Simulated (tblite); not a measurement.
Single-point calculation of AlBH$_{2}$ClO$_{2}$F

System: AlBH$_{2}$ClO$_{2}$F.
Method: IPEA1-xTB, R-SCC, ddCPCM solvent (tblite 0.8.0).

The geometry comes from this level: GFN2-xTB.

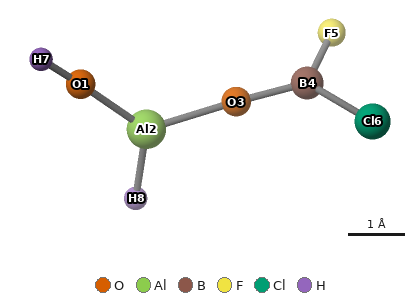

The structure as given in the input (ball-and-stick view, seen at a tilt; atoms are numbered from 1 in the order of the input). Sticks mark near contacts.

### Input file (calc.py)
```python
"""IPEA1-xTB single point"""
import json
import numpy as np
from tblite.interface import Calculator

symbols = ["O", "Al", "O", "B", "F", "Cl", "H", "H"]
numbers = np.array([8, 13, 8, 5, 9, 17, 1, 1])
positions = np.array([
    [0.099990, -2.097600, -1.071120],
    [-0.514360, -1.083990, 0.049930],
    [0.042750, 0.494080, 0.251800],
    [0.432730, 1.732680, 0.462400],
    [1.485560, 1.983640, 1.236660],
    [-0.367900, 3.098450, -0.223960],
    [0.434490, -2.712710, -1.709530],
    [-1.613260, -1.414550, 1.003820],
]) / 0.5291772

xtb = Calculator("IPEA1-xTB", numbers, positions, charge=0, uhf=0)
xtb.add("ddX-solvation", 1.5, "cpcm")
result = xtb.singlepoint()

print(f"Energy: {result.get('energy') * 27.211386:.8f} eV")
eps = np.atleast_2d(result.get("orbital-energies")) * 27.211386
occ = np.atleast_2d(result.get("orbital-occupations"))
filled = occ.sum(axis=0) if eps.shape[0] == 1 else occ[0]
homo = np.nonzero(filled > 0.5)[0].max()
print(f"HOMO {eps[0, homo]:.4f} eV")
if homo + 1 < eps.shape[1]:
    print(f"LUMO {eps[0, homo + 1]:.4f} eV, gap {eps[0, homo + 1] - eps[0, homo]:.4f} eV")
mu = result.get("dipole") * 2.541746
print(f"|mu|: {np.linalg.norm(mu):.4f} D, components " + " ".join(f"{c:.4f}" for c in mu))
q = result.get("charges")
print("Charges:", " ".join(f"{s}{i + 1}={c:+.4f}" for i, (s, c) in enumerate(zip(symbols, q))))
out = {k: np.asarray(result.get(k)).tolist() for k in ("energy", "gradient", "charges", "dipole", "orbital-energies", "orbital-occupations")}
out.update(symbols=symbols, positions=(positions * 0.529177210903).tolist())
json.dump(out, open("results.json", "w"))
```

Machine: 1 thread of Intel Xeon @ 2.50GHz (Skylake/Cascade Lake), 189 GiB of memory available, shared host.

Command:
```bash
python calc.py
```

### What the program printed
```
------------------------------------------------------------
  cycle        total energy    energy error   density error
------------------------------------------------------------
      1     -23.12110856706  -2.3260850E+01   5.7574729E-01
      2     -23.48464926629  -3.6354070E-01   3.0518807E-01
      3     -23.49613458138  -1.1485315E-02   1.7204079E-01
      4     -23.52736952196  -3.1234941E-02   2.8153715E-02
      5     -23.53217910182  -4.8095799E-03   4.5201247E-03
      6     -23.53220878044  -2.9678624E-05   2.2271860E-03
      7     -23.53222284192  -1.4061474E-05   1.1669494E-03
      8     -23.53222841977  -5.5778567E-06   4.6885475E-04
      9     -23.53222932414  -9.0436379E-07   9.9040068E-05
     10     -23.53222934037  -1.6231468E-08   1.4320475E-05
------------------------------------------------------------

 total:                                   0.244 sec
Energy: -640.34457602 eV
HOMO -13.3903 eV
LUMO -7.9957 eV, gap 5.3945 eV
|mu|: 4.8466 D, components -0.7279 -4.7145 -0.8566
Charges: O1=-0.3628 Al2=+0.4381 O3=-0.2825 B4=+0.2040 F5=-0.1576 Cl6=-0.1121 H7=+0.2653 H8=+0.0076
```

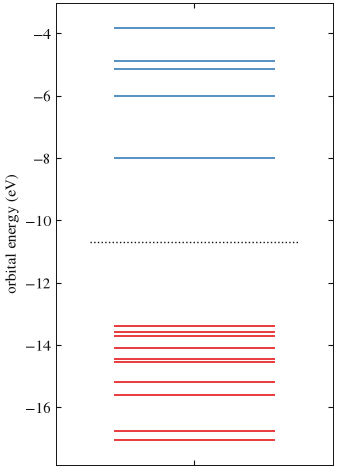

Orbital energies near the frontier; the dotted line parts filled from empty levels, and levels within 0.02 eV of each other stand side by side. Highest filled −13.39 eV, lowest empty −8.00 eV, 5.39 eV apart.

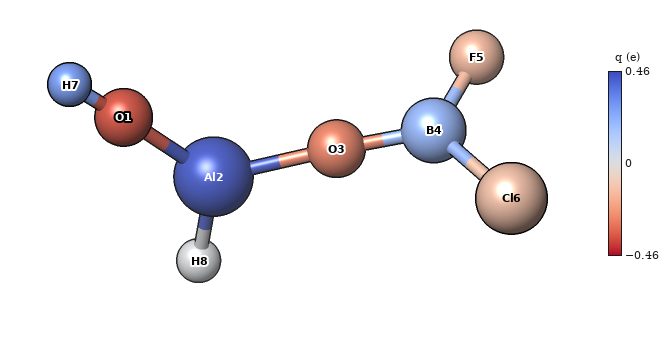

Mulliken charges, as the colour of each atom (ball-and-stick view, seen at a tilt; atoms are numbered from 1 in the order of the input). By element: O −0.36 to −0.28, Al +0.44, B +0.20, F −0.16, Cl −0.11 and H +0.01 to +0.27 e.

### Key numbers

```tsv
quantity	value
outcome	converged
total energy	−23.532229 hartree
basis functions	42
largest force	1.456 eV/Å
HOMO	−13.39 eV
LUMO	−8.00 eV
dipole moment	4.85 D
wall time	0.62 s
peak memory	0.11 GiB
```

Settings chosen away from the usual ones: epsilon.
